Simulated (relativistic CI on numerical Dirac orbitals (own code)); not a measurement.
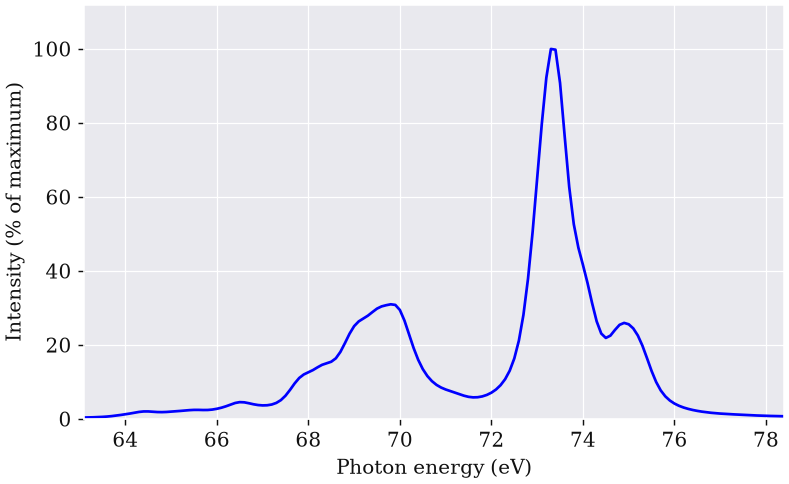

M₂,₃ X-ray absorption of Ni⁴⁺ (nickel, Z = 28), [Ar] 3d⁶, in a field of D4h symmetry with 10Dq = 15,950, Ds = −500, Dt = 350 cm⁻¹. Multiplet model: relativistic Dirac–Coulomb–Breit theory, one configuration a step, Slater integrals scaled by 0.8, 300 K, Voigt broadening (Lorentzian 0.48 eV, Gaussian 0.3 eV full widths), computed with a radial Dirac CI code.

### What does the spectrum show?

The main maxima lie at 69.8 eV (31), 73.3 eV (100) and 74.9 eV (26), heights in % of the largest; the centroid is at 72.1 eV. The ground state has S = 2.00.

Caveat: free-ion energies, so absolute edge positions are off by a few eV from solids; core and valence shell share one n, so the strongest features autoionise and are far broader and can lie several eV off in experiment.
